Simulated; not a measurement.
# Moving the knobs of a GW run on TeWSe (2H monolayer (Janus))

A base run on TeWSe (2H monolayer (Janus)), then changed inputs.

Calculated with an electronic-structure code; G0W0 on PBEsol, plane waves, PAW; PAW set soft_1.

In doubt: GW ran without a cut-off Coulomb interaction for the vacuum (step 4), so the values of those runs are not to be relied on.

## 1. Set-up

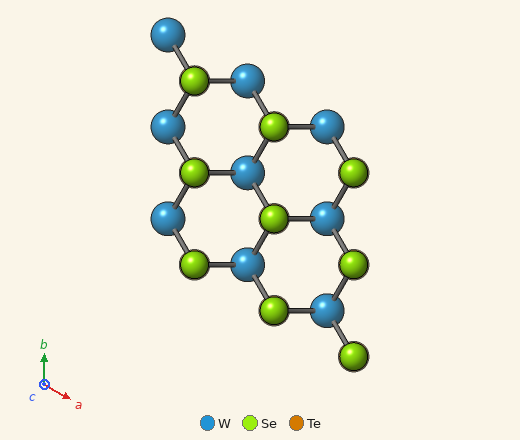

Start, viewed from above; tungsten blue, selenium green, tellurium orange. 3×3×1 cells are drawn.

The cell holds 3 atoms: 1 W, 1 Se and 1 Te. Its edges and angles: a = 3.381 Å, b = 3.381 Å, c = 30.200 Å, α = 90.0°, β = 90.0°, γ = 120.0°. Vacuum lies along c.

The structure was relaxed with PBEsol. The runs that relaxed it are not among those shown. Spin-orbit coupling is left out unless a step names it. The Coulomb interaction is cut off across the vacuum.

## 2. The base run: 3×3×1 mesh, 269 empty bands, screening to 54 eV, PAW set soft_1 files

Now the one-shot GW correction: screening in the RPA, then the self-energy of the levels asked for. This step takes PAW set soft_1 files.

input.yaml

```yaml
crystal:
  lattice:
    - [3.3814410947, 0.0, 0.0]
    - [-1.6907205473, 2.9284138894, 0.0]
    - [0.0, 0.0, 30.2]
  atoms:
    - { symbol: W, position: [0.3333333333, 0.6666666667, 0.5041438532] }
    - { symbol: Se, position: [0.6666666667, 0.3333333333, 0.5577226774] }
    - { symbol: Te, position: [0.6666666667, 0.3333333333, 0.4422773226] }
  periodic: [true, true, false]
kpoints:
  mp_grid: { grid: [3, 3, 1] }
hamiltonian:
  xc: pbesol
  pseudopotentials: { kind: paw, paw: { folder: soft_1 }, xc_functional: pbe }
scf:
  occupations: { method: fixed }
gw:
  n_empty_bands: 269
  ecut_chi: 54.0
  qp_bands: [v2, c2]
  qp_kpoints: band_edges
  screening: { model: contour_deformation }
```

Started as:

```sh
dft run input.yaml --threads 4 --pin off --max-ram 17510MiB --backend cpu --events-out ev --progress --plain --runs-dir out
```

Numbers of over 12 decimals in the logs are rounded to 6 here.

The log of the run:

```text
Engine: dft, aarch64-unknown-linux-gnu
Pseudopotentials: kind: paw
Pseudopotential: W, paw, valence charge 14, recommended cutoff 420 eV (normal), soft_1/W.paw
Pseudopotential: Se, paw, valence charge 16, recommended cutoff 420 eV (normal), soft_1/Se.paw
Pseudopotential: Te, paw, valence charge 16, recommended cutoff 420 eV (normal), soft_1/Te.paw
Functional definition: PBEsol
  exchange = pbesol_x
  correlation = pbesol_c
Crystal: 3 atoms, lattice volume = 299.048 Å³
Basis set: ecut = 420 eV, 5885 PW (Γ)
Bands: 28, of which v1, the nominal top of the filled ones, is band 23 counted from 1 (22 counted from 0)
Symmetry: 6 space group operations
Space group: P3m1 (ITA 156), of the structure as read, at distance tolerance 6.7e-5 Å
k-points: 3 of 9 (time reversal used)
Non-local potential: W, projectors of the file, l = 0: 3, l = 1: 2, l = 2: 2, l = 3: 1
Non-local potential: Se, projectors of the file, l = 0: 2, l = 1: 2, l = 2: 3, l = 3: 1
Non-local potential: Te, projectors of the file, l = 0: 2, l = 1: 2, l = 2: 2, l = 3: 1
PAW form: soft (Blöchl's): semilocal exchange-correlation on the pseudo side does not see the compensation charge
PAW frozen core: W, regenerated for the run's functional, and the local potential with it (the file was generated under x = pbe(κ = 0.804, μ = 0.219515), c = pbe(β = 0.066725))
PAW frozen core: Se, regenerated for the run's functional, and the local potential with it (the file was generated under x = pbe(κ = 0.804, μ = 0.219515), c = pbe(β = 0.066725))
PAW frozen core: Te, regenerated for the run's functional, and the local potential with it (the file was generated under x = pbe(κ = 0.804, μ = 0.219515), c = pbe(β = 0.066725))
PAW one-centre angular grid: W, 590 points (default); XC on 64 Gauss nodes
PAW one-centre angular grid: Se, 590 points (default); XC on 64 Gauss nodes
PAW one-centre angular grid: Te, 590 points (default); XC on 64 Gauss nodes
Initial density: superposition of atomic densities (neutral atoms: chi_scale 0, normalization atom)
Initial wavefunctions: pseudopotential atomic-orbital guess
Functional: x = pbesol(κ = 0.804, μ = 0.123457), c = pbesol(β = 0.046)
SCF iter   1: F=—  HF=-22584.795635 eV  |F-HF|=—  |Δ(HF+E_count)|=         —  Δρ=1.50e-2  dr2=3.09e0  ethr=3.10e-3  ⟨swp⟩=8.0  Hψ=415  notcnv=0  defer=9
preconditioner: auto → Resta (q_TF=auto, 1.997 Å⁻¹)  ε∞=2.1  [insulator: Δε(μ)=1.303 eV  Ē_g=8.536 eV  n_scr=18 (ndim 8)  ℏωp=9.1 eV  f_vac=0.748  ε∞_Penn≈2.1  vacuum switching on, ρ_ref=5.3e-3 e/Å³]
SCF iter   2: F=—  HF=-22584.875364 eV  |F-HF|=—  |Δ(HF+E_count)|=   7.97e-2  Δρ=1.68e-2  dr2=5.92e0  ethr=3.10e-3  ⟨swp⟩=6.0  Hψ=226  notcnv=0  defer=6
[...]
SCF iter  10: F=-22584.294818 eV  HF=-22584.294818 eV  |F-HF|=2.93e-8  |Δ(HF+E_count)|=   1.31e-7  Δρ=3.62e-6  dr2=3.83e-8  ethr=2.17e-10  ⟨swp⟩=17.7  Hψ=558  notcnv=0
SCF 1 converged in 10 iterations: F = -22584.294818 eV  dr2 = 3.83e-8
[...]
NSCF: frozen V_eff on 3 k-points
G₀W₀ screening: q 1/3
[... further progress lines ...]
NSCF: frozen V_eff on 1 k-points
SCF converged after 10 iterations
Free energy (F): -22584.294818 eV
Harris-Foulkes:  -22584.294818 eV  (|F-HF|=2.93e-8)
Internal energy: -22584.294818 eV  (E = F + TS)
E sigma→0 (E₀):  -22584.294818 eV
Fermi energy:    -4.885052 eV
--- Per-component energies (eV) ---
  E_band       = -1532.126404
  E_kinetic    = 707.982495
  E_local      = -116436.668536  (includes V_loc(G=0)·N_el)
  E_nonlocal   = -305.767857
  E_hartree    = 57839.078085
  E_xc         = -472.539435
  E_vxc        = -424.143228  (∫ρ·V_xc dr)
  E_paw        = -15132.259092  (= ΣΔE_a)
  E_vpaw       = -751.643074  (= ΣTr[D̂ρ^β])
  E_aug_tail   = -0.000125  (compensation charges beyond the density's cutoff)
  E_ewald      = 51214.274528
  E_core_change = 1.605121  (= ΣΔE_core)
  E_smearing   = -0.000000  (= −TS)
  E_closure    = 0.000000  (closes the sum)
  Σ components = -22584.294818   (vs F -22584.294818, Δ=0.00e0)
--- Band table (eV) ---
  k-point 0: bands = [... 19 lower, -7.0769, -5.7116, -5.7116, -5.2218, -1.9446 (-1.9446°), -1.9446 (-1.9446°), -1.1489, -1.1489, ... 1 higher]
  k-point 1: bands = [... 19 lower, -7.3928, -6.8687, -6.0131, -5.7145, -3.1094, -2.6155, -1.7087, -0.7101, ... 1 higher]
  k-point 2: bands = [... 19 lower, -8.3766, -8.3116, -7.0343, -4.8851, -3.4064, -2.5145, -1.5019, -0.2128, ... 1 higher]
  ° read free of the cell's end (the report's vacuum.weakly_bound_levels)
--- G₀W₀: contour deformation, 7 samples at zero and on the imaginary axis and 1 off it, 9 q-points, 269 empty bands' worth ---
  eigenvalues of the whole cell's RPA ε∞ on this k-mesh (on a slab, of 1 + 4πα/V) = 1.1892, 5.4222, 5.4222; static W/v taken at q = 0 is 0.381610
  gw.qp_kpoints: band_edges: 3 of 3 stored k-points solved, in 1 pass; an edge of the gap read off the rows below is read off those points alone
    ik  band        ε_KS         Σx   Σc(E_QP)       V_xc       Z   E_QP_lin       E_QP  E_QP is
     0    22     -5.7116   -19.9803     1.5400   -18.6681  0.7017    -5.4859    -5.4837  root
     0    23     -5.2218   -17.4984     0.9731   -16.6452  0.7049    -5.1025    -5.1019  root
     0    24     -1.9446   -13.6566    -3.8342   -18.1093  0.7013    -1.3004    -1.3262  root
     0    25     -1.9446   -13.6566    -3.8342   -18.1093  0.7013    -1.3004    -1.3262  root
     1    22     -6.0131   -17.9746     1.5009   -16.5571  0.6920    -5.9301    -5.9298  root
     1    23     -5.7145   -18.4276     1.7340   -16.8097  0.7062    -5.5991    -5.5985  root
     1    24     -3.1094   -12.9555    -3.7936   -17.2763  0.7048    -2.5661    -2.5823  root
     1    25     -2.6155   -14.8478    -3.8839   -19.3774  0.6948    -1.9424    -1.9698  root
     2    22     -7.0343   -18.6304     2.3508   -16.2959  0.6875    -7.0180    -7.0179  root
     2    23     -4.8851   -18.1515     0.9799   -17.3350  0.7010    -4.7227    -4.7216  root
     2    24     -3.4064   -14.4977    -4.2545   -19.4385  0.6924    -2.6900    -2.7201  root
     2    25     -2.5145   -12.7992    -3.7753   -17.0893  0.7102    -1.9843    -1.9997  root
```

Run time: 28 s. Hardware: 4 threads of Arm Neoverse V1, shared host; peak memory 1.7 GiB; 1.7 min of CPU time.

In the SCF lines HF is the Harris–Foulkes energy and dr2 the Hartree energy of the density residual, in eV; the loop may stop once dr2 is under the threshold and the program's other checks hold. Hψ counts applications of the Hamiltonian.

Numbers from this step:

```yaml
bands_summed: 292
plane_waves_in_the_screening_matrix: 241
q_points_in_the_mesh: 9
g0w0_gap_on_the_mesh: 2.002 eV
k_of_the_valence_top: 0.3333, 0.3333, 0
k_of_the_conduction_bottom: 0.3333, 0.3333, 0
starting_gap_on_the_mesh: 1.479 eV
z_at_the_valence_top: 0.7010
z_at_the_conduction_bottom: 0.6924
least_direct_g0w0_gap_on_the_computed_points: 2.002 eV
```

The gap on the mesh goes from 1.48 eV to 2.00 eV, a correction of +0.52 eV. Between the two edge states, bare exchange in place of the xc potential would open the gap by 5.76 eV, and correlation takes back 5.23 eV.

## 3. Variant: taller cell

The cell differs from the one that the last finished run ended in (c 30.200 → 42.200 Å).

input.yaml, the sections that differ from step 2:

```yaml
crystal:
  lattice:
    - [3.3814410947, 0.0, 0.0]
    - [-1.6907205473, 2.9284138894, 0.0]
    - [0.0, 0.0, 42.2]
  atoms:
    - { symbol: W, position: [0.3333333333, 0.6666666667, 0.5029655063] }
    - { symbol: Se, position: [0.6666666667, 0.3333333333, 0.5413086459] }
    - { symbol: Te, position: [0.6666666667, 0.3333333333, 0.4586913541] }
  periodic: [true, true, false]
gw:
  n_empty_bands: 376
  ecut_chi: 54.0
  qp_bands: [v2, c2]
  qp_kpoints: band_edges
  screening: { model: contour_deformation }
# kpoints, hamiltonian, scf: as in step 2
```

The log of the run:

```text
[...]
Crystal: 3 atoms, lattice volume = 417.875 Å³
Basis set: ecut = 420 eV, 8217 PW (Γ)
Bands: 28, of which v1, the nominal top of the filled ones, is band 23 counted from 1 (22 counted from 0)
[... 1 set-up line as in the run before ...]
[...]
k-points: 3 of 9 (time reversal used)
[...]
SCF iter   1: F=—  HF=-22584.797450 eV  |F-HF|=—  |Δ(HF+E_count)|=         —  Δρ=1.28e-2  dr2=3.10e0  ethr=3.10e-3  ⟨swp⟩=8.3  Hψ=429  notcnv=0  defer=9
[...]
SCF iter  10: F=-22584.294774 eV  HF=-22584.294774 eV  |F-HF|=2.56e-8  |Δ(HF+E_count)|=   2.61e-8  Δρ=2.75e-6  dr2=4.32e-8  ethr=2.17e-10  ⟨swp⟩=19.0  Hψ=583  notcnv=0
SCF 1 converged in 10 iterations: F = -22584.294774 eV  dr2 = 4.32e-8
[...]
NSCF: frozen V_eff on 3 k-points
G₀W₀ screening: q 1/3
[... further progress lines ...]
[...]
SCF converged after 10 iterations
Free energy (F): -22584.294774 eV
[...]
Internal energy: -22584.294774 eV  (E = F + TS)
E sigma→0 (E₀):  -22584.294774 eV
Fermi energy:    -4.884830 eV
[...]
--- Band table (eV) ---
  k-point 0: bands = [... 19 lower, -7.0767, -5.7113, -5.7113, -5.2217, -1.9444 (-1.9444°), -1.9444 (-1.9444°), -1.1486, -1.1486, ... 1 higher]
  k-point 1: bands = [... 19 lower, -7.3925, -6.8684, -6.0129, -5.7142, -3.1092, -2.6153, -1.7085, -0.7099, ... 1 higher]
  k-point 2: bands = [... 19 lower, -8.3764, -8.3114, -7.0341, -4.8848, -3.4062, -2.5143, -1.5017, -0.2126, ... 1 higher]
  ° read free of the cell's end (the report's vacuum.weakly_bound_levels)
[...]
bands read: the sum over 399 bands ends inside a degenerate multiplet in 1 slot, whose members it reads at an even weight; the widest, k=0: bands 399 to 400 (counted from 1) at 1/2 each
[...]
0    22     -5.7113   -19.9804     1.5373   -18.6682  0.7017    -5.4883    -5.4862  root
     0    23     -5.2217   -17.4985     0.9683   -16.6453  0.7049    -5.1071    -5.1065  root
     0    24     -1.9444   -13.6567    -3.8369   -18.1093  0.7013    -1.3032    -1.3287  root
     0    25     -1.9444   -13.6567    -3.8369   -18.1093  0.7013    -1.3032    -1.3287  root
     1    22     -6.0129   -17.9746     1.4978   -16.5571  0.6920    -5.9330    -5.9327  root
     1    23     -5.7142   -18.4277     1.7315   -16.8097  0.7062    -5.6012    -5.6006  root
     1    24     -3.1092   -12.9555    -3.7965   -17.2762  0.7048    -2.5690    -2.5850  root
     1    25     -2.6153   -14.8478    -3.8855   -19.3774  0.6948    -1.9439    -1.9712  root
     2    22     -7.0341   -18.6303     2.3474   -16.2958  0.6876    -7.0212    -7.0212  root
     2    23     -4.8848   -18.1515     0.9783   -17.3350  0.7010    -4.7240    -4.7229  root
     2    24     -3.4062   -14.4977    -4.2578   -19.4385  0.6923    -2.6934    -2.7232  root
     2    25     -2.5143   -12.7992    -3.7772   -17.0893  0.7102    -1.9862    -2.0015  root
```

Elapsed: 62 s, on 4 threads; peak memory 2.9 GiB.

The G0W0 gap on the mesh is 2.000 eV.

Against the base:

```
        setting  base  variant
    empty bands   269      376
cell height (Å)  30.2     42.2
```

```
                                    quantity  variant   base
                    starting gap on the mesh    1.479  1.479
                        G0W0 gap on the mesh    2.000  2.002
least direct G0W0 gap on the computed points    2.000  2.002
                        Z at the valence top    0.701  0.701
                  Z at the conduction bottom    0.692  0.692
```

## 4. Variant: repeated sheets, Coulomb interaction not cut

The cell differs from the one that the last finished run ended in (c 42.200 → 27.500 Å).

input.yaml, the sections that differ from step 3:

```yaml
crystal:
  lattice:
    - [3.3814410947, 0.0, 0.0]
    - [-1.6907205473, 2.9284138894, 0.0]
    - [0.0, 0.0, 27.5]
  atoms:
    - { symbol: W, position: [0.3333333333, 0.6666666667, 0.5045507043] }
    - { symbol: Se, position: [0.6666666667, 0.3333333333, 0.5633899949] }
    - { symbol: Te, position: [0.6666666667, 0.3333333333, 0.4366100051] }
  periodic: [true, true, true]
gw:
  n_empty_bands: 245
  ecut_chi: 54.0
  qp_bands: [v2, c2]
  qp_kpoints: band_edges
  screening: { model: contour_deformation }
# kpoints, hamiltonian, scf: as in step 3
```

The log of the run:

```text
[...]
Crystal: 3 atoms, lattice volume = 272.312 Å³
Basis set: ecut = 420 eV, 5347 PW (Γ)
Bands: 28, of which v1, the nominal top of the filled ones, is band 23 counted from 1 (22 counted from 0)
[... 1 set-up line as in the run before ...]
[...]
k-points: 3 of 9 (time reversal used)
[...]
SCF iter   1: F=—  HF=-22584.801410 eV  |F-HF|=—  |Δ(HF+E_count)|=         —  Δρ=1.59e-2  dr2=2.97e0  ethr=3.10e-3  ⟨swp⟩=6.0  Hψ=333  notcnv=0  defer=9
[...]
SCF iter  11: F=-22584.295506 eV  HF=-22584.295506 eV  |F-HF|=2.04e-8  |Δ(HF+E_count)|=   1.78e-8  Δρ=1.81e-6  dr2=2.36e-8  ethr=2.17e-10  ⟨swp⟩=14.0  Hψ=346  notcnv=0
SCF 1 converged in 11 iterations: F = -22584.295506 eV  dr2 = 2.36e-8
[...]
G₀W₀ screening: q 1/3
[... further progress lines ...]
[...]
SCF converged after 11 iterations
Free energy (F): -22584.295506 eV
[...]
Internal energy: -22584.295506 eV  (E = F + TS)
E sigma→0 (E₀):  -22584.295506 eV
Fermi energy:    -0.561354 eV
[...]
--- Band table (eV) ---
  k-point 0: bands = [... 19 lower, -2.7547, -1.3882, -1.3882, -0.9023, 2.3765, 2.3765, 3.1764, 3.1764, ... 1 higher]
  k-point 1: bands = [... 19 lower, -3.0708, -2.5439, -1.6916, -1.3908, 1.2159, 1.7077, 2.6125, 3.6132, ... 1 higher]
  k-point 2: bands = [... 19 lower, -4.0543, -3.9894, -2.7108, -0.5614, 0.9167, 1.8088, 2.8215, 4.1146, ... 1 higher]
[...]
0    22     -1.3882   -20.0497     1.6191   -18.6683  0.7032    -1.1526    -1.1504  root
     0    23     -0.9023   -17.5760     1.0517   -16.6413  0.7063    -0.7859    -0.7854  root
     0    24      2.3765   -13.6091    -3.8614   -18.1106  0.7029     3.0435     3.0167  root
     0    25      2.3765   -13.6091    -3.8614   -18.1106  0.7029     3.0435     3.0167  root
     1    22     -1.6916   -18.0237     1.5693   -16.5570  0.6933    -1.5896    -1.5891  root
     1    23     -1.3908   -18.5019     1.8096   -16.8110  0.7076    -1.2728    -1.2721  root
     1    24      1.2159   -12.9011    -3.8287   -17.2860  0.7061     1.7896     1.7722  root
     1    25      1.7077   -14.8119    -3.9075   -19.3779  0.6961     2.3936     2.3662  root
     2    22     -2.7108   -18.7279     2.4336   -16.2948  0.6889    -2.7103    -2.7103  root
     2    23     -0.5614   -18.2152     1.0537   -17.3370  0.7024    -0.3869    -0.3858  root
     2    24      0.9167   -14.4899    -4.2655   -19.4380  0.6937     1.6275     1.5993  root
     2    25      1.8088   -12.7123    -3.8149   -17.0892  0.7117     2.3888     2.3708  root
```

Elapsed: 18 s, on 4 threads; peak memory 1.5 GiB.

Against the base:

```
        setting               base  variant
    empty bands                269      245
cell height (Å)               30.2     27.5
Coulomb cut-off  across the vacuum     none
```

```
                                    quantity  variant   base
                    starting gap on the mesh    1.478  1.479
                        G0W0 gap on the mesh    1.985  2.002
least direct G0W0 gap on the computed points    1.985  2.002
                        Z at the valence top    0.702  0.701
                  Z at the conduction bottom    0.694  0.692
```

## 5. Results

- base: 2.00 eV, 28 s
- taller cell: 2.00 eV, 62 s
- repeated sheets, Coulomb interaction not cut: 1.99 eV, 18 s

**Reading.** Taller cell: the gap moves by −0.002 eV and the time by a factor of 2.2. The variant differs from the base in empty bands and cell height together, so the change can't be laid to one of them. Repeated sheets, Coulomb interaction not cut: the gap moves by −0.02 eV; such settings are too crude to quote. The variant differs from the base in empty bands, cell height and Coulomb cut-off together, so the change can't be laid to one of them. All runs here use a coarse mesh and modest cutoffs; they test settings and are not final values. Mesh or cutoff lie under what a gap needs, so these runs test behaviour and cost; their gaps are not to be quoted. The mesh in the plane is coarse for a sheet; gap and any exciton binding can still move on denser ones. The many-body steps are scalar-relativistic: spin-orbit coupling is not in them.

[Paths, hosts, dates, memory and timing lines, banners, echoed tables and standing remarks are left out of the program output.]

[Logs are printed without paths, hosts, clocks, repeated set-up lines and the standing remarks that a program may print on its own settings, such as how far it seeks lower states.]

[Runs of the session that timed out or met a known fault of the program may be left out.]

[Cells called generated may have been cut or substituted from an entry of the Crystallography Open Database or the Materials Project.]

[Hosts, paths, dates, database ids (printed as entryN), source tags and the programs' standing remarks are cut or masked in the printed files.]
